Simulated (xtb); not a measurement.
# GaSiN₂H₅O: geometry relaxation (part 1 of 3)

The run: geometry relaxation of GaSiN₂H₅O. Method and program: GFN1-xTB (xtb 6.7.1).

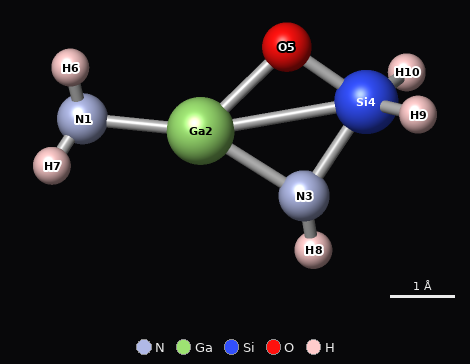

Figure 1. The input geometry (ball-and-stick view, seen at a tilt; atoms are numbered from 1 in the order of the input). Sticks mark near contacts. Bond lengths as drawn: Ga–N 1.88 to 1.94 Å, Ga–O 1.91 Å, Ga–Si 2.66 Å, H–N 0.93 to 1.04 Å, H–Si 1.38 to 1.48 Å, N–Si 1.79 Å and O–Si 1.55 Å.

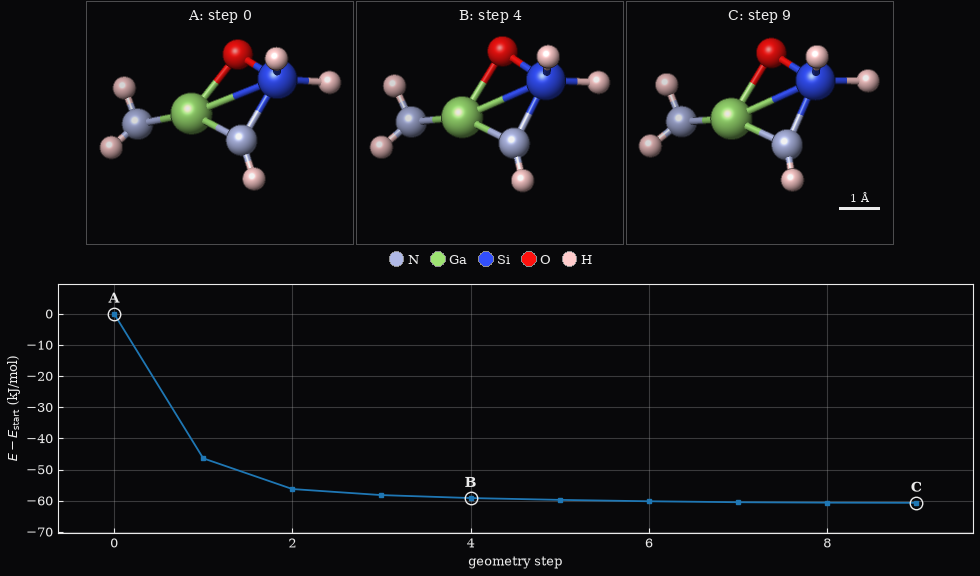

Figure 2. Frames of the relaxation (ball-and-stick view, seen at a tilt) above the curves, on which the letters mark them (steps are counted from 0).

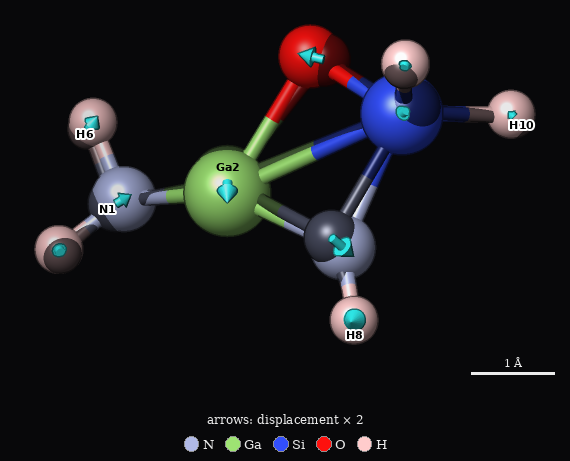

Figure 3. Start (faint) and end (solid) with the displacements as teal arrows, magnified 2 times (ball-and-stick view, seen at a tilt). The two geometries are laid on each other by the best rigid fit. The atom that moves furthest after the best rigid fit is N3 (0.22 Å). By element the largest moves are N 0.22 Å, H 0.20 Å, Ga 0.17 Å, O 0.17 Å, Si 0.11 Å. Among the contacts that change: Ga2–Si4 2.662 → 2.565 Å, N1–H7 0.930 → 1.013 Å, Si4–O5 1.546 → 1.627 Å, Si4–H9 1.383 → 1.453 Å. Among the angles that change: N1–Ga2–O5 130.2° → 115.3°, N1–Ga2–Si4 163.3° → 151.9°, Ga2–O5–Si4 100.0° → 91.3°. Over 9 geometry steps the energy falls by 60.7 kJ/mol. (Atoms are counted from 1 in the order of the input.)

These pictures come from the run below.

**The input (input.xyz)**
```
10

N     -1.83950000     0.99676000    -1.66071000
Ga    -0.65506000     0.26366000    -0.39300000
N     -0.04573000    -1.20370000     0.72782000
Si     1.53526000    -0.39437000     0.96838000
O      1.09497000     0.83107000     0.13409000
H     -1.63105000     1.95897000    -1.64345000
H     -2.73570000     0.80964000    -1.49921000
H     -0.30438000    -2.20458000     0.66924000
H      1.67605000    -0.18569000     2.32863000
H      2.66222000    -1.04090000     0.25840000
```

Run as:
```bash
xtb input.xyz --gfn 1 -o loose --parallel 1 | tee xtb.out
```

**What the program printed**
```
* xtb version 6.7.1
   ID    Z sym.   atoms
    1    7 N      1, 3
    2   31 Ga     2
    3   14 Si     4
    4    8 O      5
    5    1 H      6-10

           -------------------------------------------------
          |                Calculation Setup                |
           -------------------------------------------------

          program call               : xtb input.xyz --gfn 1 -o loose --parallel 1
          coordinate file            : input.xyz
          omp threads                :                     1

           -------------------------------------------------
          |                 G F N 1 - x T B                 |
           -------------------------------------------------

      * Hamiltonian:
        H0-scaling (s, p, d)           1.850000    2.250000    2.000000
        zeta-weighting                 0.000000
      * Dispersion:
        s8                             2.400000
        a1                             0.630000
        a2                             5.000000
        s9                             0.000000
      * Repulsion:
        kExp                           1.500000
        rExp                           1.000000
      * Coulomb:
        alpha                          2.000000
        third order                    atomic
        anisotropic                    false
      * Halogen bond correction:
        rad-scale                      1.300000
        damping                        0.440000

          ...................................................
          :                      SETUP                      :
          :.................................................:
          :  # basis functions                  42          :
          :  # atomic orbitals                  40          :
          :  # shells                           22          :
          :  # electrons                        28          :
          :  # halogen bonds                     0          :
          :  max. iterations                   250          :
          :  Hamiltonian                  GFN1-xTB          :
          :  restarted?                      false          :
          :  GBSA solvation                  false          :
          :  PC potential                    false          :
          :  electronic temp.          300.0000000     K    :
          :  accuracy                    1.0000000          :
          :  -> integral cutoff          0.2500000E+02      :
          :  -> integral neglect         0.1000000E-07      :
          :  -> SCF convergence          0.1000000E-05 Eh   :
          :  -> wf. convergence          0.2000000E-04 e    :
          :  Broyden damping             0.4000000          :
          :  net charge                          0          :
          :  unpaired electrons                  0          :
          ...................................................

 iter      E             dE          RMSdq      gap      omega  full diag
   1    -17.1360280 -0.171360E+02  0.694E+00    3.87       0.0  T
   2    -17.1926741 -0.566461E-01  0.432E+00    3.17       1.0  T
   3    -17.1865279  0.614623E-02  0.165E+00    3.76       1.0  T
   4    -17.2015038 -0.149759E-01  0.303E-01    3.31       1.0  T
   5    -17.2022436 -0.739790E-03  0.987E-02    3.41       1.0  T
   6    -17.2022930 -0.493662E-04  0.183E-02    3.39       1.7  T
   7    -17.2022953 -0.229858E-05  0.677E-03    3.40       4.7  T
   8    -17.2022954 -0.607724E-07  0.272E-03    3.40      11.6  T
   9    -17.2022954 -0.862952E-07  0.537E-04    3.40      58.9  T
  10    -17.2022954 -0.825782E-09  0.299E-04    3.40     105.7  T
  11    -17.2022954 -0.119275E-08  0.657E-05    3.40     481.0  T
  12    -17.2022954 -0.495071E-10  0.695E-06    3.40    4551.6  T

   *** convergence criteria satisfied after 12 iterations ***

         #    Occupation            Energy/Eh            Energy/eV
      -------------------------------------------------------------
         1        2.0000           -0.7427701             -20.2118
       ...           ...                  ...                  ...
         8        2.0000           -0.4847282             -13.1901
         9        2.0000           -0.4713389             -12.8258
        10        2.0000           -0.4390809             -11.9480
        11        2.0000           -0.4333214             -11.7913
        12        2.0000           -0.4182582             -11.3814
        13        2.0000           -0.4017072             -10.9310
        14        2.0000           -0.3721409             -10.1265 (HOMO)
        15                         -0.2472259              -6.7274 (LUMO)
        16                         -0.1504969              -4.0952
        17                         -0.1284987              -3.4966
        18                         -0.1130172              -3.0754
        19                         -0.1063998              -2.8953
       ...                                ...                  ...
        40                          1.8291195              49.7729
      -------------------------------------------------------------
                  HL-Gap            0.1249151 Eh            3.3991 eV
             Fermi-level           -0.3096834 Eh           -8.4269 eV

 SCC (total)                   0 d,  0 h,  0 min,  0.025 sec
 SCC setup                      ...        0 min,  0.000 sec (  0.678%)
 Dispersion                     ...        0 min,  0.000 sec (  0.236%)
 classical contributions        ...        0 min,  0.000 sec (  0.108%)
 integral evaluation            ...        0 min,  0.006 sec ( 23.169%)
 iterations                     ...        0 min,  0.008 sec ( 31.187%)
 molecular gradient             ...        0 min,  0.011 sec ( 43.118%)
 printout                       ...        0 min,  0.000 sec (  1.377%)

         :::::::::::::::::::::::::::::::::::::::::::::::::::::
         ::                     SUMMARY                     ::
         :::::::::::::::::::::::::::::::::::::::::::::::::::::
         :: total energy             -17.053236574601 Eh    ::
         :: gradient norm              0.167621101959 Eh/a0 ::
         :: HOMO-LUMO gap              3.399111583702 eV    ::
         ::.................................................::
         :: SCC energy               -17.202295438393 Eh    ::
         :: -> electrostatic           0.091340074279 Eh    ::
         :: repulsion energy           0.152144341788 Eh    ::
         :: dispersion energy         -0.003085477996 Eh    ::
         :: halogen bond corr.         0.000000000000 Eh    ::
         :: add. restraining           0.000000000000 Eh    ::
         :: total charge              -0.000000000000 e     ::
         :::::::::::::::::::::::::::::::::::::::::::::::::::::

      -----------------------------------------------------------
     |                   =====================                   |
     |                        A N C O P T                        |
     |                   =====================                   |
     |               Approximate Normal Coordinate               |
     |                Rational Function Optimizer                |
      -----------------------------------------------------------
      -----------------------------------------------------------
     |                   =====================                   |
     |                        A N C O P T                        |
     |                   =====================                   |
     |               Approximate Normal Coordinate               |
     |                Rational Function Optimizer                |
      -----------------------------------------------------------

          ...................................................
          :                      SETUP                      :
          :.................................................:
          :   optimization level             loose          :
          :   max. optcycles                   200          :
          :   ANC micro-cycles                  20          :
          :   degrees of freedom                24          :
          :.................................................:
          :   RF solver                   davidson          :
          :   write xtbopt.log                true          :
          :   linear?                        false          :
          :   energy convergence         0.5000000E-04 Eh   :
          :   grad. convergence          0.4000000E-02 Eh/α :
          :   maxmium RF displ.          1.0000000          :
          :   Hlow (freq-cutoff)         0.1000000E-01      :
          :   Hmax (freq-cutoff)         5.0000000          :
          :   S6 in model hess.         20.0000000          :
          ...................................................

generating ANC from exact Hessian ...
Using Lindh-Hessian (1995)
 Shifting diagonal of input Hessian by    9.0527644920849245E-003
 Lowest  eigenvalues of input Hessian
    0.000000    0.000000    0.000000    0.000000    0.000000    0.000000
    0.010000    0.012028    0.017998    0.023394    0.028614    0.040450
    0.044745    0.067887    0.082332    0.102063    0.117687    0.136891
 Highest eigenvalues
    0.806052    0.899831    1.259582    1.331451    1.586050    2.017691

........................................................................
.............................. CYCLE    1 ..............................
........................................................................

 iter      E             dE          RMSdq      gap      omega  full diag
   1    -17.2022954 -0.172023E+02  0.317E-06    3.40       0.0  T
   2    -17.2022954 -0.103029E-12  0.116E-06    3.40   27293.9  T
   3    -17.2022954  0.710543E-14  0.384E-07    3.40   82257.4  T
     SCC iter.                  ...        0 min,  0.002 sec
     gradient                   ...        0 min,  0.010 sec
 * total energy  :   -17.0532366 Eh     change       -0.4725109E-12 Eh
   gradient norm :     0.1676211 Eh/α   predicted     0.0000000E+00 (-100.00%)
   displ. norm   :     0.2542928 α      lambda       -0.2769398E-01
   maximum displ.:     0.1233733 α      in ANC's #9, #12, #13, ...

........................................................................
.............................. CYCLE    2 ..............................
........................................................................
```

The xtb run behind this (10 atoms in its input) needed 0.3 s of wall time on one thread of Intel Xeon at 2.5 GHz (Skylake/Cascade Lake). The host was shared with other jobs.
